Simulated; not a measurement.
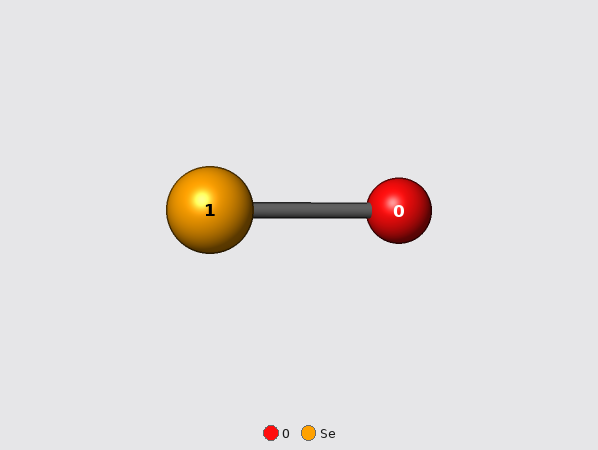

The picture shows the input geometry. Atoms are numbered from 0, in the order of the input.

Input:

```yaml
crystal:
  periodic: [false, false, false]
  atoms:
    - {symbol: O, position_ang: [-0.000000, -0.000000, -0.014321]}
    - {symbol: Se, position_ang: [0.000000, 0.000000, 1.618531]}
basis:
  gaussian: {orbitals: "6-31G*"}
magnetization: {spin_polarized: false, initial_magnetization: 2}
hamiltonian: {xc: {name: BLYP}, dispersion: d3bjatm}
md: {timestep: 0.5 fs, n_steps: 30, ensemble: nvt_nose_hoover, temperature: 1500, initial_velocities: maxwell_boltzmann, seed: 482}
```

Command:

```sh
dft run in.yaml --threads 4 --pin off --events-out ev --progress --plain --max-ram 10444MiB
```

What the program printed (its end):

```
mean field -67388.04155449 eV, -2476.4648498725 hartree, gradient 6.4e-5 eV, S^2 2.000000; 2 other end points of the search recorded, 0 dependent functions left out
the calculation of the forces begins
reference -67388.04176671 eV, -2476.4648576712 hartree; 22, 20 occupied and 28, 30 virtual orbitals, 503 factors
md step    30: t =    15.00 fs  T =  3051.4 K  F+E_penalty+E_count = -67388.08162818 eV  E_kin = 0.131477 eV  conserved = -67387.95067341 eV  (90 SCF iters)
Total energy: -67388.08184039 eV, -2476.4663303519 hartree
Atom 0 at    -0.000000     0.000000    -0.089436 Å, force    -0.000000    -0.000000     0.835560 eV/Å
Atom 1 at    -0.000000     0.000000     1.633749 Å, force     0.000000     0.000000    -0.835560 eV/Å
Dipole moment:     0.000000     0.000000     0.393621 e Å
```

The run converged.

Timing: the run behind this (2 atoms in its input) needed 10 s of wall time on 4 threads of Arm Neoverse V1. The host was shared, and the program was a development build.
